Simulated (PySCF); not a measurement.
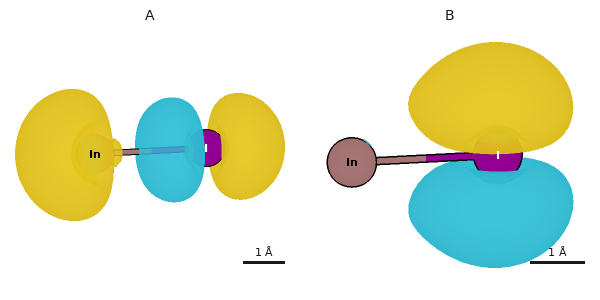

Figure. InI. Two frontier orbitals, each drawn at the value that holds 80 % of its norm (yellow and cyan are the two phases), in no order; of a degenerate pair one member is drawn.

Core potentials replace the inner electrons of In and I.

Level of theory: PySCF, PBE0/def2-SVP, non-relativistic Hamiltonian with scalar-relativistic core potentials where named, at a bond length of 2.795 Å.

Question: Label each orbital by symmetry, say whether it is occupied, and order them by energy.

Answer: Orbital B: π, occupied, −7.08 eV; mainly on I (95 %).
Orbital A: σ, occupied, −6.81 eV; shared between the atoms (In 45 %, I 55 %).
